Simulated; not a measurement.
## Electronic structure of CH$_{3}$F$_{3}$Si (SMILES C[Si](F)(F)F) in real space

The calculation's input:

```
crystal:
  periodic: [false, false, false]
  atoms:
    - {symbol: C, position_ang: [-0.214959, -0.098921, -2.067164]}
    - {symbol: F, position_ang: [0.850896, 0.849441, 0.408987]}
    - {symbol: F, position_ang: [-1.621176, 0.093344, 0.413218]}
    - {symbol: F, position_ang: [-0.950942, 2.314926, -0.726133]}
    - {symbol: Si, position_ang: [-0.485514, 0.794555, -0.484155]}
    - {symbol: H, position_ang: [0.100735, -1.136223, -1.876468]}
    - {symbol: H, position_ang: [-1.141547, -0.121942, -2.661238]}
    - {symbol: H, position_ang: [0.566635, 0.397674, -2.662586]}
basis:
  gaussian: {orbitals: def2-TZVPD}
hamiltonian: {xc: pbe0}
output: {forces: true, orbitals: {seedname: orbitals}}
```

Command:

```sh
dft run input.yaml --threads 1 --pin off --max-ram 2610MiB --events-out events.jsonl --progress --plain --runs-dir runs
```

Geometry: B3LYP-D3(BJ)/def2-SVP.

All numbers below come from an electronic-structure code, isolated molecule in a Gaussian basis; Kohn-Sham density functional theory, functional PBE0.

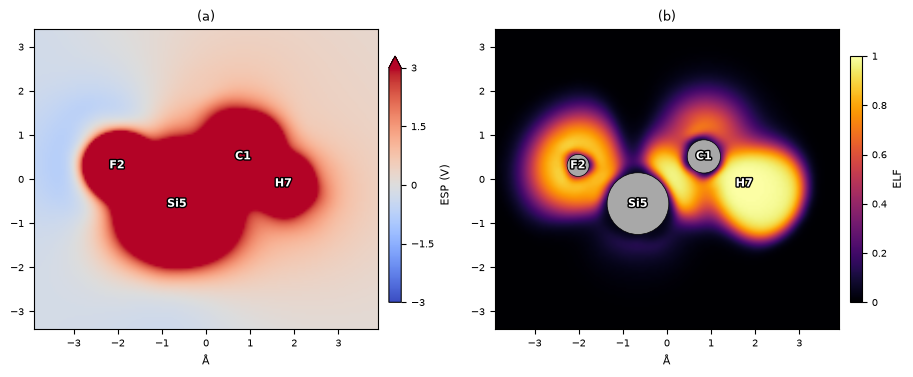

Figure 1. (a) molecular electrostatic potential; (b) electron localisation function on the plane of atoms C1, Si5 and F2. Grey discs cover the atomic cores in the ELF map.

> Describe what can be read from this map.

Atoms in the plane: C, F, Si and H. Si–F (1.61 Å): the ELF peaks at about 0.85 in the valence shell of F, 0.6 Å from its nucleus, and is about 0.50 at the midpoint. C–Si (1.84 Å): the ELF peaks at about 0.95 between the atoms, as expected for localised, covalent bonding. C–H (1.10 Å): the ELF climbs to about 1 towards the hydrogen, as it does in any bond to H: a covalent bond by its length. The ELF also peaks beside F2, away from the bonds: lone-pair regions. In this plane, outside the dense part of the molecule, the potential is most negative (−0.8 V) near F2.

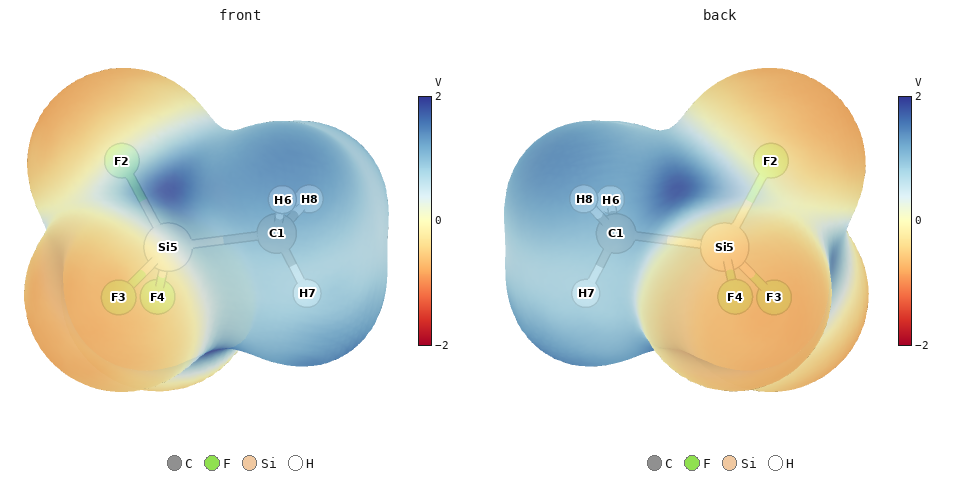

Figure 2. The molecular electrostatic potential painted on the density surface at 0.002 e/bohr³, seen from the front and from behind; red is negative and blue positive.

> Describe the electrostatic potential map.

The most negative region (about −0.8 V) lies over F2, F3 and F4, the most positive (about +1.8 V) over Si5.

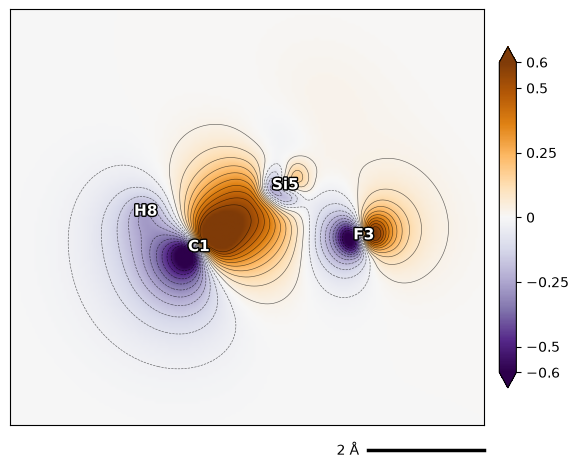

Figure 3. The HOMO on the plane of atoms Si5, C1 and H8 (values in Å⁻³ᐟ²; the overall sign is arbitrary).

> Where does this orbital lie, and at what energy?

Its weight (Hirshfeld) is mainly on C1 (about 40 %), Si5 (about 20 %), F3 (about 10 %), F2 (about 10 %) and F4 (about 10 %). Its energy is −10.56 eV.

Timing: the run behind this (8 atoms in its input) took 6.9 s on one thread of Intel Xeon 6975P-C (Granite Rapids). The host was shared, and the program was a development build.
